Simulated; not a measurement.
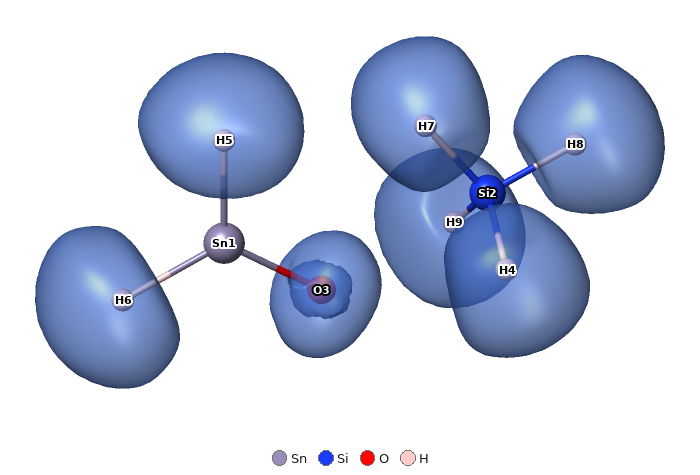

The picture shows: H2OSn···SiH4. Isosurface of the electron localisation function at 0.75 (blue), seen at a tilt. Core shells and regions of very low density are left out.

Core potentials replace the inner electrons of Sn.

The calculation used RKS B3LYP-D4/def2-SVP.

The calculation's input:

```
crystal:
  periodic: [false, false, false]
  atoms:
    - { symbol: Sn, position_ang: [-1.638516, 1.366973, 0.229302] }
    - { symbol: Si, position_ang: [1.245019, -1.084489, -0.195576] }
    - { symbol: O, position_ang: [-1.168257, -0.408944, -0.06725] }
    - { symbol: H, position_ang: [0.698013, -0.948136, 1.133793] }
    - { symbol: H, position_ang: [-0.675467, 2.736089, -0.203145] }
    - { symbol: H, position_ang: [-3.098054, 1.782077, 1.057114] }
    - { symbol: H, position_ang: [1.39238, 0.238068, -0.892207] }
    - { symbol: H, position_ang: [2.664626, -1.57185, -0.021428] }
    - { symbol: H, position_ang: [0.580256, -2.109987, -1.040602] }
basis:
  gaussian: { orbitals: def2-SVP }
hamiltonian:
  xc: b3lyp
  dispersion: d4
relax:
  f_tol: 0.03
  max_steps: 50
output:
  orbitals: {}
```

Command:

```sh
dft run input.yaml --threads 2 --pin off --max-ram 3072MiB --backend cpu --events-out ev --progress --plain --runs-dir out
```

The fields are those of the relaxed geometry.

### Identify the bonds, lone pairs and shells in this picture.

At this value the surface marks out six regions around hydrogen nuclei and one region wrapped around O (its valence shell).

Values along some short contacts:
Si2···O3 (2.87 Å): the ELF is about 0.05 at the midpoint. Sn–O (1.86 Å): the ELF peaks at about 0.80 in the valence shell of O, 0.6 Å from its nucleus, and drops to about 0.15 between the two atoms.

The B3LYP-D4/def2-SVP relaxation behind this (9 atoms in its input) took 25 s of wall time on 2 threads of Arm Neoverse V2, with a peak memory of 0.18 GiB. The host was shared with other jobs. The program was a development build.
